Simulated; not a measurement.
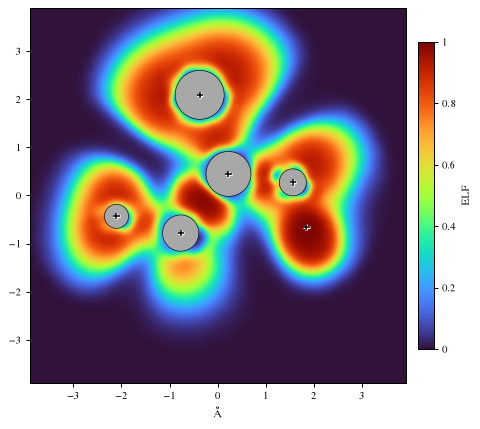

The electron localisation function on a plane through atoms (crosses mark nuclei in the plane; grey discs cover the cores).

These are results of RKS PBE0-D4/def2-TZVPP, not measurements.

Candidates:
A. C$_{2}$H$_{3}$NSe (SMILES C1=NC[Se]1)
B. C$_{2}$H$_{5}$AlBN
C. CH$_{3}$BClFO (SMILES OB(Cl)CF)

Which candidate gave the map?

Candidate C: CH$_{3}$BClFO on the plane of atoms B2, C4 and F5, which holds O, B, Cl, C, F and H. B–O (1.35 Å): the ELF peaks at about 0.90 between the atoms, as expected for a polar covalent bond. C–F (1.38 Å): the ELF peaks at about 0.85 between the atoms; a shared but strongly polarised pair.

Run times: 3 timed runs behind this (PBE0-D4/def2-TZVPP single point; inputs of 7 to 10 atoms) took 2.6 to 3.5 s of wall time each, on 2 threads of Arm Neoverse V2. The hosts were shared, and the program was a development build.
